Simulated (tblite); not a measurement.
# Frequency calculation of C$_{3}$H$_{4}$AlF

System: C$_{3}$H$_{4}$AlF, SMILES [CH3][Al]1[CH]=[C]1F.
Method: GFN2-xTB, R-SCC (tblite 0.8.0).

The geometry was optimised with GFN2-xTB.

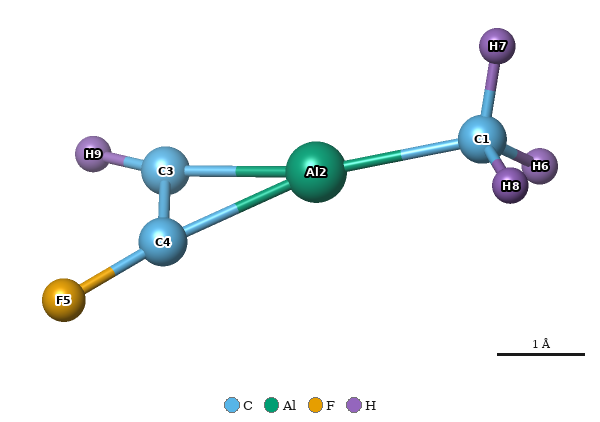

**Figure 1.** The structure (ball-and-stick view, seen at a tilt; atoms are numbered from 1 in the order of the input). Sticks mark near contacts. Bond lengths as drawn: Al–C 1.94 to 1.99 Å, C–C 1.38 Å, C–F 1.37 Å and C–H 1.09 to 1.10 Å.

### The input (script.py)
```python
"""GFN2-xTB harmonic vibrations"""
import json
import numpy as np
from tblite.interface import Calculator
from tblite.interface import symbols_to_numbers
from ase.data import atomic_masses

symbols = list(map(str, np.loadtxt("geom.xyz", skiprows=2, usecols=0, dtype=str, ndmin=1)))
numbers = np.array(symbols_to_numbers(symbols))
positions = np.loadtxt("geom.xyz", skiprows=2, usecols=(1, 2, 3), ndmin=2) / 0.529177210903

xtb = Calculator("GFN2-xTB", numbers, positions, charge=0, uhf=0)
xtb.set("verbosity", 0)
xtb.set("accuracy", 0.01)
res = xtb.singlepoint()
h = 0.005  # bohr
n = positions.size
H, D = np.zeros((n, n)), np.zeros((n, 3))
for a in range(n):
    g, d = [], []
    for sign in (1, -1):
        x = positions.ravel().copy()
        x[a] += sign * h
        xtb.update(x.reshape(-1, 3))
        y = xtb.singlepoint()
        g.append(y.get('gradient').ravel())
        d.append(y.get('dipole'))
    H[a], D[a] = (g[0] - g[1]) / (2 * h), (d[0] - d[1]) / (2 * h)
mass = np.repeat(atomic_masses[numbers], 3)
H = (H + H.T) / 2 / np.sqrt(np.outer(mass, mass))
# project out translations and rotations
com = positions - atomic_masses[numbers] @ positions / atomic_masses[numbers].sum()
T = [np.tile(v, len(numbers)) for v in np.eye(3)] + [np.cross(com, v).ravel() for v in np.eye(3)]
U, sv, _ = np.linalg.svd((np.array(T) * np.sqrt(mass)).T)
Q = U[:, (sv > 1e-3 * sv.max()).sum():]
w, V = np.linalg.eigh(Q.T @ H @ Q)
freq = np.sign(w) * np.sqrt(np.abs(w)) * 5140.487
inten = (((Q @ V).T / np.sqrt(mass)) @ D) ** 2
inten = inten.sum(axis=1) * 974.88
print(f"E = {res.get('energy'):.8f} Eh, max gradient {np.abs(res.get('gradient')).max():.2e} Eh/bohr")
print("mode   frequency/cm^-1   IR/(km/mol)")
for i, (v, s) in enumerate(zip(freq, inten), 1):
    print(f"{i:4d} {v:14.2f} {s:14.3f}")
zpe = freq[freq > 0].sum() / 2 / 219474.63
print(f"imaginary modes: {(freq < -10).sum()}, zero-point energy {zpe:.6f} Eh = {zpe * 627.5095:.4f} kcal/mol")
out = {k: np.asarray(res.get(k)).tolist() for k in ("energy", "gradient", "charges", "dipole", "orbital-energies", "orbital-occupations")}
out.update(symbols=symbols, positions=(positions * 0.529177210903).tolist(), frequencies=freq.tolist(), intensities=inten.tolist(), zpe=zpe)
json.dump(out, open("results.json", "w"))
```

### File geom.xyz
```
9

C     -1.399799    -0.895848    -1.132564
Al    -0.019847    -0.042409     0.026503
C      1.165890     0.317243     1.522927
C      1.338471     1.264896     0.534402
F      2.245753     2.282490     0.676807
H     -1.126261    -1.927374    -1.390684
H     -2.377839    -0.933085    -0.635080
H     -1.526892    -0.341832    -2.072676
H      1.700523     0.275919     2.470364
```

Command:
```bash
python script.py
```

### Output
```
E = -14.12773061 Eh, max gradient 2.18e-05 Eh/bohr
mode   frequency/cm^-1   IR/(km/mol)
   1          27.68          0.001
   2         125.46          0.576
   3         142.47          0.007
   4         299.60         14.882
   5         307.55          4.389
   6         467.08          3.716
   7         547.06         29.359
   8         554.47         56.266
   9         573.19         81.157
  10         759.50        268.932
  11         847.31         44.194
  12        1017.16         52.046
  13        1118.68        127.793
  14        1245.93          0.202
  15        1403.72          6.373
  16        1406.42          4.246
  17        1421.34        123.667
  18        2901.61          3.021
  19        2908.21          2.896
  20        2910.35          2.775
  21        2944.70        118.719
imaginary modes: 0, zero-point energy 0.054515 Eh = 34.2089 kcal/mol
```

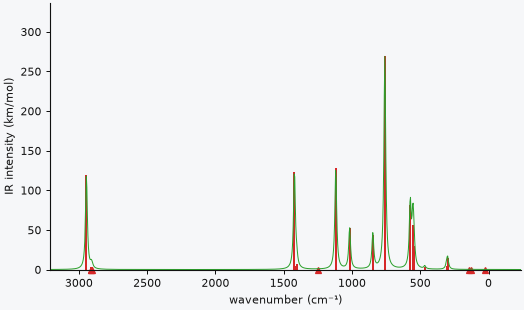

**Figure 2.** Harmonic infrared spectrum, unscaled: sticks (degenerate modes added up, dark ones marked on the axis) with a Lorentzian envelope of 16 cm⁻¹ full width, scaled to the tallest stick. 21 modes from 28 to 2945 cm⁻¹, none imaginary. The strongest line is at 760 cm⁻¹ (269 km/mol).

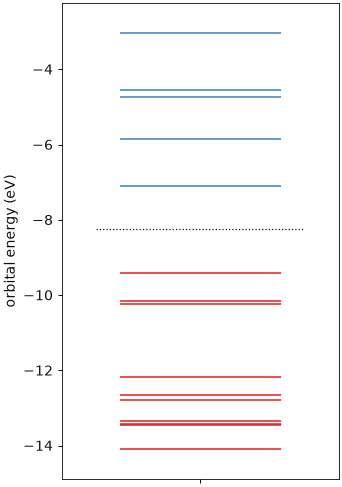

**Figure 3.** Orbital energies near the frontier; the dotted line parts filled from empty levels, and levels within 0.02 eV of each other stand side by side. Highest filled −9.40 eV, lowest empty −7.11 eV, 2.29 eV apart.

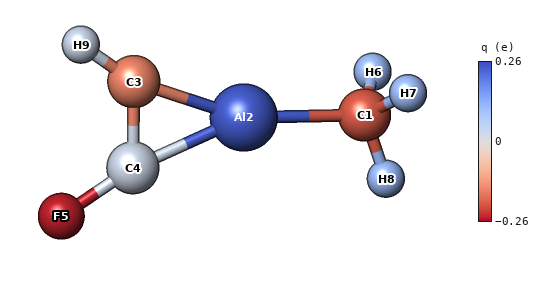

**Figure 4.** Mulliken charges, as the colour of each atom (ball-and-stick view, seen at a tilt; atoms are numbered from 1 in the order of the input). By element: C −0.20 to +0.03, Al +0.24, F −0.25 and H +0.03 to +0.10 e.

### Results in brief

| quantity | value |
| --- | --- |
| outcome | converged |
| total energy | −14.127731 hartree |
| basis functions | 29 |
| largest force | 0.001 eV/Å |
| HOMO | −9.40 eV |
| LUMO | −7.11 eV |
| zero-point energy | 0.054515 hartree |
| dipole moment | 5.80 D |
| wavenumbers, lowest and highest | 28 and 2945 cm⁻¹ |
| hardware | 1 thread of Intel Xeon @ 2.50GHz (Skylake/Cascade Lake), 189 GiB of memory available, shared host |
| wall time | 1 s |
| peak memory | 0.068 GiB |
